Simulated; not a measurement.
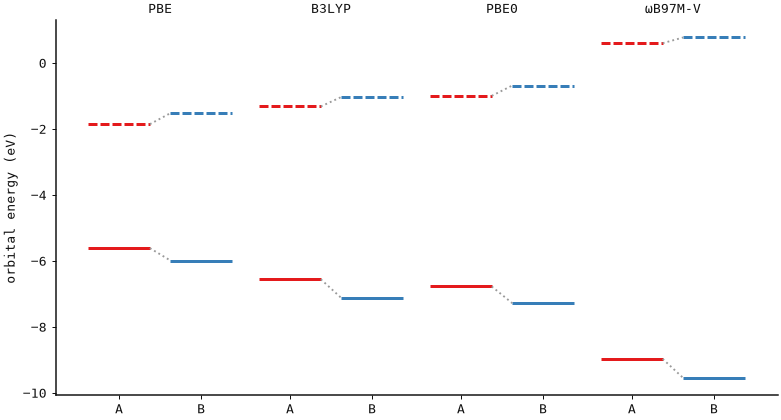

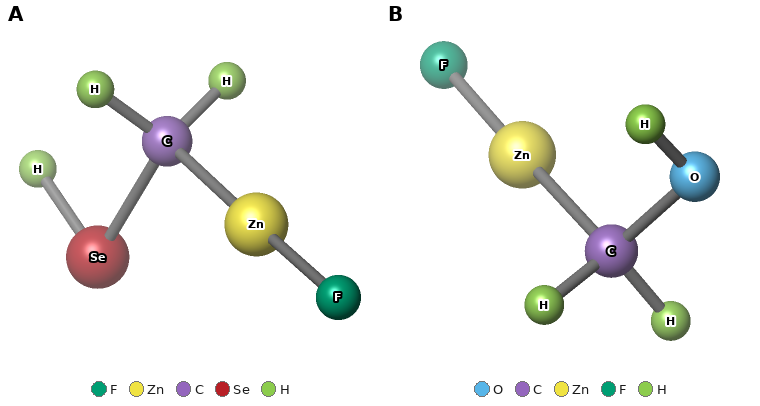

One change: A, CH₃FSeZn (SMILES [F][Zn][CH2][SeH]), becomes B, CH₃FOZn (SMILES O[CH2][Zn][F]). SeH on C is replaced by OH. HOMO (solid) and LUMO (dashed) computed in def2-TZVPP at PBE0-D4/def2-TZVP geometries, both minima by their frequencies, gas phase. Empty levels above zero depend strongly on the basis.

Q: What does the change do to HOMO and LUMO?

A: PBE: the HOMO falls by 0.38 eV, the LUMO rises by 0.33 eV, and the separation goes from 3.76 to 4.47 eV. B3LYP: the HOMO falls by 0.57 eV, the LUMO rises by 0.29 eV, and the separation goes from 5.24 to 6.09 eV. PBE0: the HOMO falls by 0.51 eV, the LUMO rises by 0.31 eV, and the separation goes from 5.78 to 6.60 eV. ωB97M-V: the HOMO falls by 0.58 eV, the LUMO rises by 0.17 eV, and the separation goes from 9.57 to 10.32 eV.

Q: Do the functionals agree on the effect?

A: They agree on the direction for both levels; the HOMO shift lies between −0.58 and −0.38 eV and the LUMO shift between 0.17 and 0.33 eV, while the separations themselves differ by up to 5.9 eV between functionals.

Note: one conformer of each flexible molecule.
